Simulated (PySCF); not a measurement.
## Excited-state calculation, with input and output: C12H14F2Mo

C12H14F2Mo (Mo(C5H4Me)2F2), computed with TDDFT PBE0/def2-SVPD, vertical, gas phase, core orbitals frozen in the response (PySCF 2.14.0).

The geometry comes from this level: PBE0-D3(BJ)/def2-SVP. It belongs to a series of runs on one base structure; here: ligand (both): Cl to F.

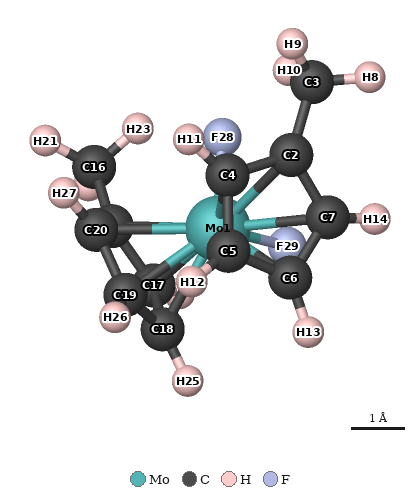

Fig. 1: The structure as given in the input (ball-and-stick view, seen at a tilt; atoms are numbered from 1 in the order of the input). Sticks mark near contacts.

Results in brief

- outcome: converged
- total energy: −732.489565 hartree
- HOMO: −5.15 eV
- LUMO: −0.83 eV
- dipole moment: 4.48 D
- mean polarisability: 163.94 a.u.
- lowest singlet excitation: 2.46 eV
- hardware: 2 CPU threads, shared host
- wall time: 2.7 min (CPU time 5.9 min)
- peak memory: 3.5 GiB

Spin–orbit coupling is left out, which matters for the heavy atoms.

Input
```
{"job": {"kind": "uv", "xc": "PBE0", "basis": "def2-SVPD", "ip": false, "nstates": 10}, "charge": 0, "multiplicity": 1}
Mo    -0.125277    -0.401526    -0.051742
C      0.405634    -0.079957     2.285927
C      1.759665     0.306177     2.757491
C     -0.614097     0.807986     1.835285
C     -1.731482     0.003653     1.430809
C     -1.374564    -1.381307     1.542393
C     -0.052287    -1.397687     2.069656
H      2.177232    -0.457376     3.427673
H      1.734394     1.271122     3.282387
H      2.414267     0.401456     1.874442
H     -0.583220     1.893635     1.905160
H     -2.720813     0.383237     1.199501
H     -2.012256    -2.245508     1.371778
H      0.559638    -2.289746     2.188933
C      0.185107     0.590586    -2.240365
C      1.483677     1.153954    -2.689294
C     -0.216130    -0.758990    -2.356183
C     -1.489035    -0.951867    -1.744015
C     -1.866660     0.330317    -1.225611
C     -0.811062     1.268308    -1.483645
H      1.400373     2.231540    -2.886149
H      1.840324     0.648402    -3.597025
H      2.219320     0.996310    -1.882269
H      0.406218    -1.552426    -2.765485
H     -2.088531    -1.858625    -1.772098
H     -2.841242     0.582441    -0.821589
H     -0.811111     2.330202    -1.245375
F      1.753642     0.204008    -0.054278
F      0.878764    -2.070518    -0.325782
```

The first line tells a small driver script what to run in PySCF; the rest is the geometry in Å.

Launched with:
```bash
OMP_NUM_THREADS=2 python <driver script> task.json out
```

What the program printed
```
coarse grid: 115544 points
cycle   1  E = -731.9593619560  dE = -5.284e+00  |g| = 1.470e+00  |ddm| = 1.754e+01
cycle   2  E = -723.6798498744  dE =  8.280e+00  |g| = 5.664e+00  |ddm| = 2.259e+02
cycle   3  E = -732.3740778025  dE = -8.694e+00  |g| = 6.949e-01  |ddm| = 2.260e+02
cycle   4  E = -732.3426286107  dE =  3.145e-02  |g| = 8.624e-01  |ddm| = 6.646e+00
cycle   5  E = -732.4775389208  dE = -1.349e-01  |g| = 2.227e-01  |ddm| = 2.958e+00
cycle   6  E = -732.4891704696  dE = -1.163e-02  |g| = 5.101e-02  |ddm| = 1.572e+00
cycle   7  E = -732.4896239090  dE = -4.534e-04  |g| = 2.228e-02  |ddm| = 4.112e-01
cycle   8  E = -732.4897366954  dE = -1.128e-04  |g| = 5.828e-03  |ddm| = 1.231e-01
cycle   9  E = -732.4897439042  dE = -7.209e-06  |g| = 2.326e-03  |ddm| = 4.151e-02
final grid: 247320 points
cycle  10  E = -732.4895606093  dE =  1.739e-06  |g| = 4.618e-03  |ddm| = 8.843e-02
cycle  11  E = -732.4895479791  dE =  1.263e-05  |g| = 9.312e-03  |ddm| = 6.154e-02
cycle  12  E = -732.4895644933  dE = -1.651e-05  |g| = 1.107e-03  |ddm| = 4.122e-02
cycle  13  E = -732.4895647483  dE = -2.550e-07  |g| = 3.364e-04  |ddm| = 5.173e-03
cycle  14  E = -732.4895647749  dE = -2.667e-08  |g| = 4.377e-05  |ddm| = 1.632e-03
cycle  15  E = -732.4895647754  dE = -5.120e-10  |g| = 3.110e-05  |ddm| = 4.740e-04
```

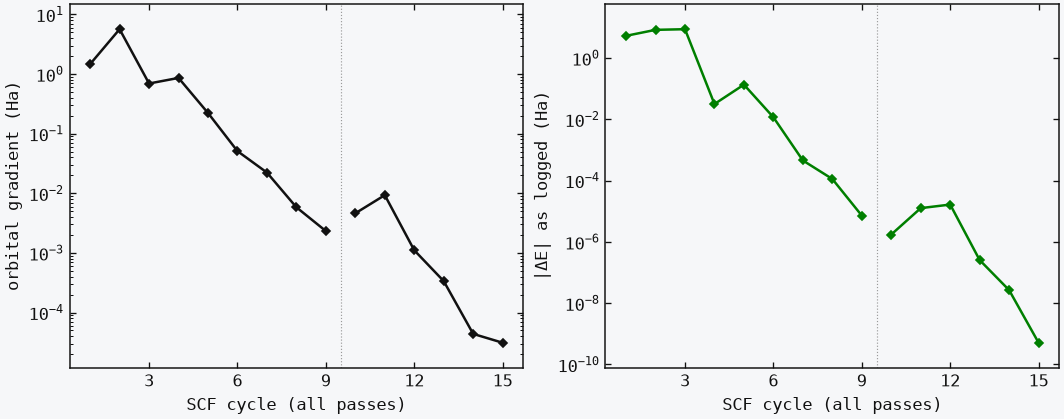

Fig. 2: Convergence of the self-consistent field: orbital gradient and size of the energy change against the SCF cycle. The dotted line marks the change from a coarse to the final integration grid. The first 9 cycles use a coarse grid, the final grid takes over at cycle 10, and the field converges after 15 cycles in all.

```
converged SCF energy = -732.4895647754

Static polarisability (au): isotropic 163.942, principal 139.441 154.564 197.822

Singlet excitations
state   eV       nm        f      main configurations
  1   2.4574    504.5   0.00020   H->L 0.94
  2   2.5475    486.7   0.00009   H->L+1 0.93
  3   2.7491    451.0   0.00322   H->L+2 0.98
  4   3.0742    403.3   0.00002   H->L+3 0.98
  5   4.5446    272.8   0.00077   H->L+4 0.94
  6   4.8933    253.4   0.01803   H-1->L 0.63, H->L+7 0.22, H-1->L+1 0.12
  7   4.9909    248.4   0.00013   H->L+6 0.66, H->L+10 0.10, H-1->L+1 0.09
  8   5.0919    243.5   0.00503   H-1->L+1 0.59, H-1->L 0.18, H->L+6 0.14
  9   5.1413    241.2   0.00106   H->L+5 0.81
 10   5.1506    240.7   0.00409   H->L+9 0.44, H-1->L+2 0.29, H->L+5 0.12

Triplet excitations (Tamm-Dancoff, eV): 1.9144 2.0917 2.1886 2.5531
```

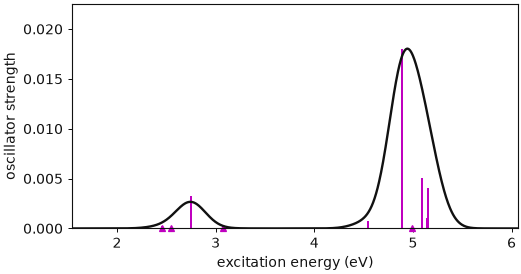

Fig. 3: Computed excitations as sticks (degenerate states added up, dark ones marked on the axis), with a Gaussian envelope of 0.35 eV full width at half maximum, scaled to the tallest. Of the 10 states the lowest lies at 2.46 eV (f = 0.000); the strongest line is at 4.89 eV, or 253 nm (f = 0.018).

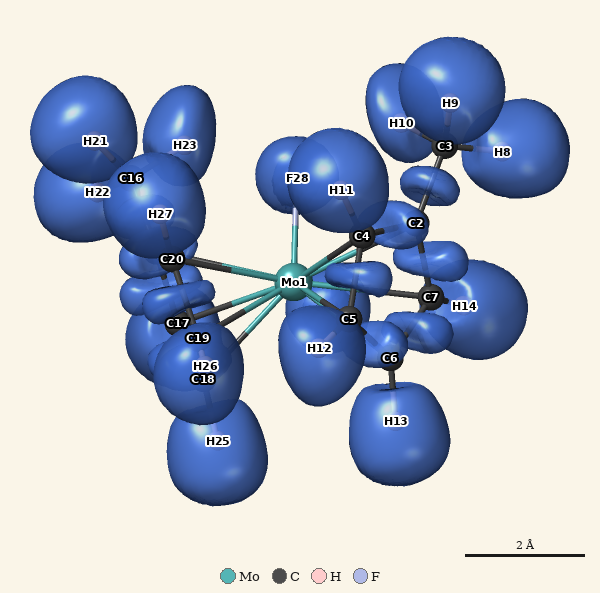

Fig. 4: Isosurface of the electron localisation function at 0.8 (blue), seen at a tilt. Core shells and regions of very low density are left out. Values along some short contacts: Mo–F (1.97 Å): the ELF peaks at about 0.85 in the valence shell of F, 0.5 Å from its nucleus, and drops to about 0.20 between the two atoms.

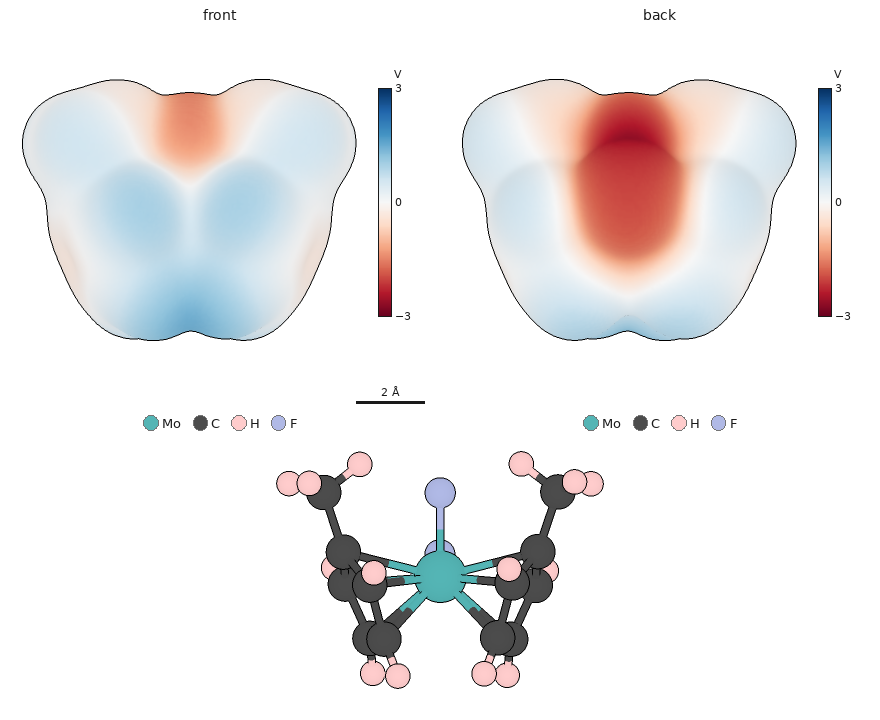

Fig. 5: The electrostatic potential painted on the density surface at 0.001 e/bohr³, seen face on and from behind; the colour scale runs from red (negative) to blue (positive). The bare structure is drawn below in the same view.

Hardware: 2 threads of Intel Xeon 6975P-C. The machine was shared with other jobs.
